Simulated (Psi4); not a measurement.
**N2H: single-point calculation**

System: N2H (dinitrogen monohydride), multiplicity 2.
Method: SCS-MP2/aug-cc-pVDZ, UHF (Psi4 1.11).

The geometry was optimised with B97-3c/def2-mTZVP.

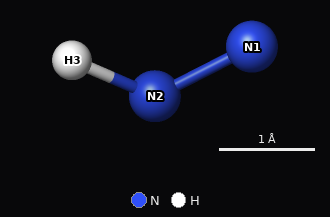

**Figure 1.** The structure (ball-and-stick view, seen at an oblique angle; atoms are numbered from 1 in the order of the input). Bond lengths as drawn: H–N 1.06 Å and N–N 1.17 Å.

## Summary

| quantity | value |
| --- | --- |
| outcome | converged |
| total energy | −109.738400 hartree |
| SCF energy | −109.446648 hartree |
| MP2 energy | −109.747023 hartree |
| correlation energy | −0.291752 hartree |
| basis functions | 55 |
| ⟨S²⟩ | 0.864 |
| hardware | 1 thread of Intel Xeon (Sapphire Rapids), 64 GiB of memory available, shared host |
| wall time | 2.7 s |
| peak memory | 0.23 GiB |

## Remarks

The record of the run, not the program, notes: spin contaminated. ⟨S²⟩ is 0.86 against 0.75 for a pure state: the solution is spin-contaminated.

## Input file (input.dat)
```
memory 1600 mb

molecule molecule1 {
  0 2
  N
  N 1 1.17302
  H 2 1.059486 1 117.82666
  symmetry c1
}

set {
  basis aug-cc-pVDZ
  reference uhf
  freeze_core true
}

energy_value = energy("scs-mp2")
print_variables()
```

Run as:
```bash
psi4 -n 1 input.dat output.dat
```

## The program's output
```
Psi4 1.11 release

   => Loading Basis Set <=

    Name: AUG-CC-PVDZ
    Role: ORBITAL
    Keyword: BASIS

         ---------------------------------------------------------
                                   SCF
                              UHF Reference
                        1 Threads,   1525 MiB Core
         ---------------------------------------------------------

  ==> Geometry <==

    Molecular point group: c1
    Full point group: Cs

    Geometry (in Angstrom), charge = 0, multiplicity = 2:

       Center              X                  Y                   Z               Mass
    ------------   -----------------  -----------------  -----------------  -----------------
         N           -0.032546489395     0.624062099495     0.000000000000    14.003074004430
         N           -0.032546489395    -0.548957900505     0.000000000000    14.003074004430
         H            0.904424647159    -1.043524047202     0.000000000000     1.007825032230

  Running in c1 symmetry.

  Rotational constants: A =     22.26655  B =      1.55114  C =      1.45012 [cm^-1]
  Rotational constants: A = 667534.47638  B =  46502.11790  C =  43473.63590 [MHz]
  Nuclear repulsion =   27.537892821731081

  Charge       = 0
  Multiplicity = 2
  Electrons    = 15
  Nalpha       = 8
  Nbeta        = 7

  ==> Algorithm <==

  SCF Algorithm Type is PK.
  DIIS enabled.
  MOM disabled.
  Fractional occupation disabled.
  Guess Type is SAD.
  Energy threshold   = 1.00e-08
  Density threshold  = 1.00e-08
  Integral threshold = 1.00e-12

  ==> Primary Basis <==

  Basis Set: AUG-CC-PVDZ
    Blend: AUG-CC-PVDZ
    Number of shells: 23
    Number of basis functions: 55
    Number of Cartesian functions: 59
    Spherical Harmonics?: true
    Max angular momentum: 2

  ==> Integral Setup <==

  Using in-core PK algorithm.
   Calculation information:
      Number of atoms:                   3
      Number of AO shells:              23
      Number of primitives:             57
      Number of atomic orbitals:        59
      Number of basis functions:        55

      Integral cutoff                 1.00e-12
      Number of threads:                 1

  Performing in-core PK
  Using 2373140 doubles for integral storage.
  We computed 38226 shell quartets total.
  Whereas there are 38226 unique shell quartets.

  ==> DiskJK: Disk-Based J/K Matrices <==

    J tasked:                  Yes
    K tasked:                  Yes
    wK tasked:                  No
    Memory [MiB]:             1144
    Schwarz Cutoff:          1E-12

  Minimum eigenvalue in the overlap matrix is 2.0995323229E-04.
  Reciprocal condition number of the overlap matrix is 3.7116235048E-05.
    Using symmetric orthogonalization.

  ==> Pre-Iterations <==

  SCF Guess: Superposition of Atomic Densities via on-the-fly atomic UHF (no occupation information).

   -------------------------
    Irrep   Nso     Nmo
   -------------------------
     A         55      55
   -------------------------
    Total      55      55
   -------------------------

  ==> Iterations <==

                        Total Energy        Delta E     RMS |[F,P]|

   @UHF iter SAD:  -108.61537794801669   -1.08615e+02   0.00000e+00
   @UHF iter   1:  -109.40787904298136   -7.92501e-01   3.74303e-03 DIIS/ADIIS
   @UHF iter   2:  -109.43609655497583   -2.82175e-02   1.68876e-03 DIIS/ADIIS
   @UHF iter   3:  -109.44094170501408   -4.84515e-03   8.30735e-04 DIIS/ADIIS
   @UHF iter   4:  -109.44306511449584   -2.12341e-03   4.62793e-04 DIIS/ADIIS
   @UHF iter   5:  -109.44410252739006   -1.03741e-03   2.68249e-04 DIIS/ADIIS
   @UHF iter   6:  -109.44484676920406   -7.44242e-04   1.73845e-04 DIIS/ADIIS
   @UHF iter   7:  -109.44525582050072   -4.09051e-04   1.34520e-04 DIIS/ADIIS
   @UHF iter   8:  -109.44555218106883   -2.96361e-04   1.19623e-04 DIIS/ADIIS
   @UHF iter   9:  -109.44590150882733   -3.49328e-04   1.05167e-04 DIIS/ADIIS
   @UHF iter  10:  -109.44661724823393   -7.15739e-04   4.05664e-05 DIIS
   @UHF iter  11:  -109.44663956222641   -2.23140e-05   1.84812e-05 DIIS
   @UHF iter  12:  -109.44664755127155   -7.98905e-06   7.55496e-06 DIIS
   @UHF iter  13:  -109.44664801259790   -4.61326e-07   3.28483e-06 DIIS
   @UHF iter  14:  -109.44664811716804   -1.04570e-07   8.63963e-07 DIIS
   @UHF iter  15:  -109.44664812460719   -7.43916e-09   4.82119e-07 DIIS
   @UHF iter  16:  -109.44664812981870   -5.21150e-09   1.23984e-07 DIIS
   @UHF iter  17:  -109.44664813004242   -2.23721e-10   3.17061e-08 DIIS
   @UHF iter  18:  -109.44664813003030    1.21219e-11   2.90564e-08 DIIS
   @UHF iter  19:  -109.44664813005296   -2.26663e-11   7.24575e-09 DIIS
  Energy and wave function converged.

  ==> Post-Iterations <==

   @Spin Contamination Metric:   1.143881974E-01
   @S^2 Expected:                7.500000000E-01
   @S^2 Observed:                8.643881974E-01
   @S   Expected:                5.000000000E-01
   @S   Observed:                5.000000000E-01

    Orbital Energies [Eh]
    ---------------------

    Alpha Occupied:

       1A    -15.674293     2A    -15.654243     3A     -1.426604
       4A     -0.915142     5A     -0.714295     6A     -0.636682
       7A     -0.571677     8A     -0.391111

    Alpha Virtual:

       9A      0.036111    10A      0.104578    11A      0.106083
      12A      0.144686    13A      0.157373    14A      0.184597
      15A      0.195555    16A      0.205802    17A      0.237367
      18A      0.299158    19A      0.332689    20A      0.376366
      21A      0.413071    22A      0.561264    23A      0.649547
      24A      0.670273    25A      0.691125    26A      0.720831
      27A      0.783764    28A      0.811839    29A      0.850183
      30A      0.913615    31A      0.940322    32A      0.971267
      33A      0.990298    34A      1.128684    35A      1.180076
      36A      1.239436    37A      1.269338    38A      1.380696
      39A      1.397385    40A      1.873862    41A      1.897911
      42A      2.025936    43A      2.172016    44A      2.194138
      45A      2.213568    46A      2.343413    47A      2.360223
      48A      2.474001    49A      2.701651    50A      2.851343
      51A      2.896817    52A      3.086417    53A      3.095074
      54A      3.292399    55A      3.481867

    Beta Occupied:

       1A    -15.663077     2A    -15.634564     3A     -1.387459
       4A     -0.856785     5A     -0.615686     6A     -0.566565
       7A     -0.547886

    Beta Virtual:

       8A      0.036319     9A      0.103855    10A      0.112854
      11A      0.122643    12A      0.147223    13A      0.152899
      14A      0.185931    15A      0.208730    16A      0.237250
      17A      0.253803    18A      0.324245    19A      0.345342
      20A      0.376982    21A      0.423505    22A      0.561330
      23A      0.663599    24A      0.684501    25A      0.712796
      26A      0.732360    27A      0.805781    28A      0.818353
      29A      0.874900    30A      0.915286    31A      0.972089
      32A      1.003282    33A      1.003284    34A      1.130866
      35A      1.214813    36A      1.270996    37A      1.305510
      38A      1.401952    39A      1.418071    40A      1.885241
      41A      1.912443    42A      2.037005    43A      2.189414
      44A      2.217743    45A      2.223222    46A      2.376059
      47A      2.420866    48A      2.536002    49A      2.718031
      50A      2.881563    51A      2.914168    52A      3.101482
      53A      3.115825    54A      3.306299    55A      3.500083

    Final Occupation by Irrep:
              A
    DOCC [     7 ]
    SOCC [     1 ]
    NA   [     8 ]
    NB   [     7 ]

  @UHF Final Energy:  -109.44664813005296

   => Energetics <=

    Nuclear Repulsion Energy =             27.5378928217310808
    One-Electron Energy =                -202.7130129427034149
    Two-Electron Energy =                  65.7284719909193740
    Total Energy =                       -109.4466481300529637

  UHF NO Occupations:
  HONO-2 :    6  A 1.9937576
  HONO-1 :    7  A 1.9516416
  HONO-0 :    8  A 1.0000000
  LUNO+0 :    9  A 0.0483584
  LUNO+1 :   10  A 0.0062424
  LUNO+2 :   11  A 0.0023895
  LUNO+3 :   12  A 0.0009396

Computation Completed

Properties will be evaluated at   0.000000,   0.000000,   0.000000 [a0]

Properties computed using the SCF density matrix

 Multipole Moments:

 ------------------------------------------------------------------------------------
     Multipole            Electronic (a.u.)      Nuclear  (a.u.)        Total (a.u.)
 ------------------------------------------------------------------------------------

 L = 1.  Multiply by 2.5417464519 to convert [e a0] to [Debye]
 Dipole X            :         -0.2431878            0.8480596            0.6048718
 Dipole Y            :          0.5169271           -0.9784901           -0.4615630
 Dipole Z            :          0.0000000            0.0000000            0.0000000
 Magnitude           :                                                    0.7608615

 ------------------------------------------------------------------------------------

	total time  =          1 seconds =       0.02 minutes
 MINTS: Wrapper to libmints.

   Calculation information:
      Number of threads:                 1
      Number of atoms:                   3
      Number of AO shells:              23
      Number of SO shells:              23
      Number of primitives:             57
      Number of atomic orbitals:        59
      Number of basis functions:        55

      Number of irreps:                  1
      Integral cutoff                 1.00e-12
      Number of functions per irrep: [  55 ]

 OEINTS: Overlap, kinetic, potential, dipole, and quadrupole integrals
         stored in file 35.

      Computing two-electron integrals...done
      Computed 457614 non-zero two-electron integrals.
        Stored in file 33.

  Module OCC Options:
  ----------------------------------------------------------------------------
  ACTIVE                        => (empty)
  BASIS_RELATIVISTIC            => (empty)
  BENCH                         => (empty)
  CACHELEVEL                    => (empty)
  CCL_ENERGY                    => (empty)
  CC_MAXITER                    => (empty)
  CC_TYPE                       => (empty)
  CEPA_OS_SCALE                 => (empty)
  CEPA_SOS_SCALE                => (empty)
  CEPA_SS_SCALE                 => (empty)
  CEPA_TYPE                     => (empty)
  CI_TYPE                       => (empty)
  CUBEPROP_BASIS_FUNCTIONS      => (empty)
  CUBEPROP_FILEPATH             => (empty)
  CUBEPROP_ISOCONTOUR_THRESHOLD => (empty)
  CUBEPROP_ORBITALS             => (empty)
  CUBEPROP_TASKS                => (empty)
  CUBIC_BASIS_TOLERANCE         => (empty)
  CUBIC_BLOCK_MAX_POINTS        => (empty)
  CUBIC_GRID_OVERAGE            => (empty)
  CUBIC_GRID_SPACING            => (empty)
  CUTOFF                        => (empty)
  DDX                           => (empty)
  DEBUG                         => (empty)
  DERTYPE                       => (empty)
  DF_BASIS_CC                   => (empty)
  DIE_IF_NOT_CONVERGED          => (empty)
  DIIS_MAX_VECS                 => (empty)
  DIIS_MIN_VECS                 => (empty)
  DKH_ORDER                     => (empty)
  DOCC                          => (empty)
  DO_DIIS                       => (empty)
  DO_LEVEL_SHIFT                => (empty)
  DO_SCS                        => (empty)
  DO_SOS                        => (empty)
  E3_SCALE                      => (empty)
  EA_POLES                      => (empty)
  EKT_EA                        => (empty)
  EKT_IP                        => (empty)
  EP_EA_POLES                   => (empty)
  EP_IP_POLES                   => (empty)
  EP_MAXITER                    => (empty)
  EXTERNAL_POTENTIAL_SYMMETRY   => (empty)
  E_CONVERGENCE                 => 1e-06           !
  FREEZE_CORE                   => TRUE            !
  FREEZE_CORE_POLICY            => (empty)
  FROZEN_DOCC                   => (empty)
  FROZEN_UOCC                   => (empty)
  INTEGRAL_PACKAGE              => (empty)
  IP_POLES                      => (empty)
  LEVEL_SHIFT                   => (empty)
  LITERAL_CFOUR                 => (empty)
  LS_THC_BASIS_TOLERANCE        => (empty)
  LS_THC_DF                     => (empty)
  LS_THC_PRUNING_SCHEME         => (empty)
  LS_THC_RADIAL_POINTS          => (empty)
  LS_THC_SPHERICAL_POINTS       => (empty)
  LS_THC_S_EPSILON              => (empty)
  LS_THC_WEIGHTS_TOLERANCE      => (empty)
  MAT_NUM_COLUMN_PRINT          => (empty)
  MAX_MOGRAD_CONVERGENCE        => (empty)
  MAX_RADIAL_MOMENT             => (empty)
  MBIS_D_CONVERGENCE            => (empty)
  MBIS_MAXITER                  => (empty)
  MBIS_PRUNING_SCHEME           => (empty)
  MBIS_RADIAL_POINTS            => (empty)
  MBIS_SPHERICAL_POINTS         => (empty)
  MOGRAD_DAMPING                => (empty)
  MOLDEN_WITH_VIRTUAL           => (empty)
  MO_MAXITER                    => (empty)
  MO_READ                       => (empty)
  MO_STEP_MAX                   => (empty)
  MO_WRITE                      => (empty)
  MP2_OS_SCALE                  => (empty)
  MP2_SOS_SCALE                 => (empty)
  MP2_SOS_SCALE2                => (empty)
  MP2_SS_SCALE                  => (empty)
  MP2_TYPE                      => (empty)
  MP_TYPE                       => (empty)
  NAT_ORBS                      => (empty)
  NUM_FROZEN_DOCC               => (empty)
  NUM_FROZEN_UOCC               => (empty)
  NUM_GPUS                      => (empty)
  OCC_ORBS_PRINT                => (empty)
  OEPROP                        => (empty)
  OPT_METHOD                    => (empty)
  ORBITAL_OPTIMIZER_PACKAGE     => (empty)
  ORB_OPT                       => FALSE           !
  ORB_RESP_SOLVER               => (empty)
  ORTH_TYPE                     => (empty)
  OS_SCALE                      => (empty)
  PARENT_SYMMETRY               => (empty)
  PCG_BETA_TYPE                 => (empty)
  PCG_CONVERGENCE               => (empty)
  PCG_MAXITER                   => (empty)
  PCM                           => (empty)
  PE                            => (empty)
  PRINT                         => (empty)
  PRINT_NOONS                   => (empty)
  PROPERTIES                    => (empty)
  PROPERTIES_ORIGIN             => (empty)
  PUREAM                        => (empty)
  QC_MODULE                     => (empty)
  RAS1                          => (empty)
  RAS2                          => (empty)
  RAS3                          => (empty)
  RAS4                          => (empty)
  RELATIVISTIC                  => (empty)
  RELAXED                       => (empty)
  REMP_A                        => (empty)
  RESTRICTED_DOCC               => (empty)
  RESTRICTED_UOCC               => (empty)
  RMS_MOGRAD_CONVERGENCE        => (empty)
  R_CONVERGENCE                 => (empty)
  SCF_TYPE                      => (empty)
  SCREENING                     => (empty)
  SCS_TYPE                      => (empty)
  SOCC                          => (empty)
  SOS_TYPE                      => (empty)
  SPIN_SCALE_TYPE               => SCS             !
  SS_SCALE                      => (empty)
  SYMMETRIZE                    => (empty)
  TPDM_ABCD_TYPE                => (empty)
  WFN                           => (empty)
  WFN_TYPE                      => OMP2            !
  WRITER_FILE_LABEL             => (empty)
  ZORA_BASIS_TOLERANCE          => (empty)
  ZORA_NR_DEBUG                 => (empty)
  ZORA_PRUNING_SCHEME           => (empty)
  ZORA_RADIAL_POINTS            => (empty)
  ZORA_SPHERICAL_POINTS         => (empty)

 ==============================================================================
 ==============================================================================
 ==============================================================================

                             MP2

 ==============================================================================
 ==============================================================================
 ==============================================================================

	MO spaces per irreps...

	IRREP   FC   AOCC  BOCC  AVIR    BVIR  FV
	==========================================
	   A     2     6     5    47     48     0
	==========================================

	Computing MP2 energy using SCF MOs (Canonical MP2)...
	==============================================================================
	Nuclear Repulsion Energy (a.u.)    :    27.53789282173108
	SCF Energy (a.u.)                  :  -109.44664813005296
	REF Energy (a.u.)                  :  -109.44664813005296
	Alpha-Alpha Contribution (a.u.)    :    -0.04184409104217
	Alpha-Beta Contribution (a.u.)     :    -0.22110852353155
	Beta-Beta Contribution (a.u.)      :    -0.03742225724248
	Scaled_SS Correlation Energy (a.u.):    -0.02642211609488
	Scaled_OS Correlation Energy (a.u.):    -0.26533022823787
	SCS-MP2 Total Energy (a.u.)        :  -109.73840047438573
	SOS-MP2 Total Energy (a.u.)        :  -109.71197835829084
	SCSN-MP2 Total Energy (a.u.)       :  -109.58615690303395
	SCS-MP2-VDW Total Energy (a.u.)    :  -109.76930021431568
	SOS-PI-MP2 Total Energy (a.u.)     :  -109.75620006299714
	MP2 Correlation Energy (a.u.)      :    -0.30037487181621
	MP2 Total Energy (a.u.)            :  -109.74702300186917
	==============================================================================

	total time  =          0 seconds =       0.00 minutes

  Variable Map:
  ----------------------------------------------------------------------------
  "CURRENT CORRELATION ENERGY"           =>      -0.291752344333
  "CURRENT ENERGY"                       =>    -109.738400474386
  "CURRENT REFERENCE ENERGY"             =>    -109.446648130053
  "DD SOLVATION ENERGY"                  =>       0.000000000000
  "HF KINETIC ENERGY"                    =>     109.292791609866
  "HF POTENTIAL ENERGY"                  =>    -218.739439739919
  "HF TOTAL ENERGY"                      =>    -109.446648130053
  "HF VIRIAL RATIO"                      =>       2.001407746274
  "MP2 CORRELATION ENERGY"               =>      -0.300374871816
  "MP2 DOUBLES ENERGY"                   =>      -0.300374871816
  "MP2 OPPOSITE-SPIN CORRELATION ENERGY" =>      -0.221108523532
  "MP2 SAME-SPIN CORRELATION ENERGY"     =>      -0.079266348285
  "MP2 SINGLES ENERGY"                   =>       0.000000000000
  "MP2 TOTAL ENERGY"                     =>    -109.747023001869
  "NUCLEAR REPULSION ENERGY"             =>      27.537892821731
  "ONE-ELECTRON ENERGY"                  =>    -202.713012942703
  "PCM POLARIZATION ENERGY"              =>       0.000000000000
  "PE ENERGY"                            =>       0.000000000000
  "SCF ITERATION ENERGY"                 =>    -109.446648130053
  "SCF ITERATIONS"                       =>      19.000000000000
  "SCF TOTAL ENERGY"                     =>    -109.446648130053
  "SCS(N)-MP2 CORRELATION ENERGY"        =>      -0.139508772981
  "SCS(N)-MP2 TOTAL ENERGY"              =>    -109.586156903034
  "SCS-MP2 CORRELATION ENERGY"           =>      -0.291752344333
  "SCS-MP2 TOTAL ENERGY"                 =>    -109.738400474386
  "SCS-MP2-VDW CORRELATION ENERGY"       =>      -0.322652084263
  "SCS-MP2-VDW TOTAL ENERGY"             =>    -109.769300214316
  "SOS-MP2 CORRELATION ENERGY"           =>      -0.265330228238
  "SOS-MP2 TOTAL ENERGY"                 =>    -109.711978358291
  "SOS-PI-MP2 CORRELATION ENERGY"        =>      -0.309551932944
  "SOS-PI-MP2 TOTAL ENERGY"              =>    -109.756200062997
  "TWO-ELECTRON ENERGY"                  =>      65.728471990919

  Array Variable Map:
  ----------------------------------------------------------------------------
  "CURRENT DIPOLE"                       =>       0.604871772348 ... 0.000000000000 1 by 3
  "SCF DIPOLE"                           =>       0.604871772348 ... 0.000000000000 1 by 3
  "SCF TOTAL ENERGIES"                   =>    -108.615377948017 ... -109.446648130053 1 by 20

    Psi4 run time: 0:00:01.56
```
